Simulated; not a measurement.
**CaMg$_{4}$: single-point calculation**

- system: CaMg$_{4}$ (R-3m, 5 atoms in the cell)
- method: DFT, PBE, plane waves, PAW

The structure was made by a generator, so it may or may not be a known phase.

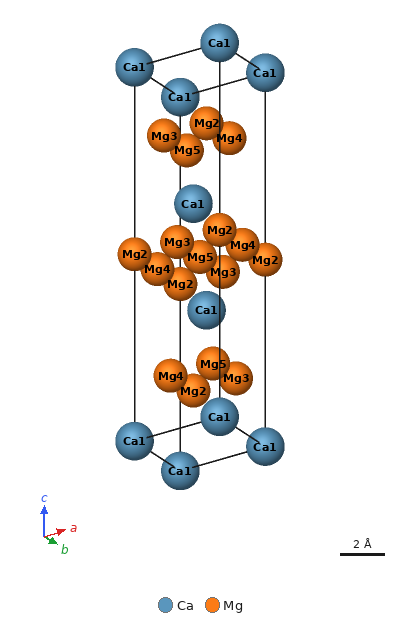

The structure (spheres-only view of the cell 3 times as large as that of the calculation, set on its symmetry axes, seen at an oblique angle; atoms are numbered from 1 in the order of the input). An atom can appear more than once, as a periodic image.

### Input
```yaml
crystal:
  lattice:
    - [3.0209482227, 1.7441452696, 5.8367681111]
    - [-3.0209482227, 1.7441452696, 5.8367681111]
    - [0.0, -3.4882905392, 5.8367681111]
  atoms:
    - { symbol: Xx, position: [0.0, 0.0, 0.0] }
    - { symbol: Mg, position: [0.5, 0.5, 0.5] }
    - { symbol: Mg, position: [0.0, 0.0, 0.5] }
    - { symbol: Mg, position: [0.5, 0.0, 0.0] }
    - { symbol: Mg, position: [0.0, 0.5, 0.0] }
basis:
  ecutwfc: 420
kpoints:
  mp_grid: { grid: [6, 6, 6] }
hamiltonian:
  xc: pbe
scf:
  occupations: { method: gaussian, width: 0.1 }
  max_iter: 100
output:
  forces: true
  eigenvalues: true
  stress: true
```

Hardware: 1 thread of AMD EPYC (Zen 5), 16 GiB of memory available, shared host.

Launch command:
```bash
dft run input.yaml --threads 1 --pin off --max-ram 2560MiB --backend cpu --events-out ev --progress --plain --runs-dir out
```

### What the program printed
```
Error: YAML parse error: error: line 7 column 17: `Xx` is not an element symbol (H … Og, case-exact)
 --> <input>:7:17
  |
5 |     - [0.0, -3.4882905392, 5.8367681111]
6 |   atoms:
7 |     - { symbol: Xx, position: [0.0, 0.0, 0.0] }
  |                 ^ `Xx` is not an element symbol (H … Og, case-exact)
8 |     - { symbol: Mg, position: [0.5, 0.5, 0.5] }
9 |     - { symbol: Mg, position: [0.0, 0.0, 0.5] }
  |
```

### Outcome

```csv
quantity,value
outcome,refused by the program
space group (tolerance 0.01 Å),R-3m (166)
```

### What went wrong

This input holds a deliberate fault: an unknown element (`crystal.atoms[0].symbol`). The program refused the input: “YAML parse error: error: line 7 column 17: `Xx` is not an element symbol (H … Og, case-exact) --> <input>:7:17 | 5 | - [0.0, -3.4882905392, 5.8367681111] 6 | atoms: 7 | - { symbol: Xx, position: [0.0, 0.0, 0.0] } | ^ `Xx` is not an element symbol (H … Og, case-exact) 8 | - { symbol: Mg, position: [0.5, 0.5, 0.5] } 9 | …”

Timing: the run behind this (5 atoms in its input) lasted 0.02 s of wall time on one thread of AMD EPYC 9R45 (Zen 5). The machine was shared, and the program was a development build.
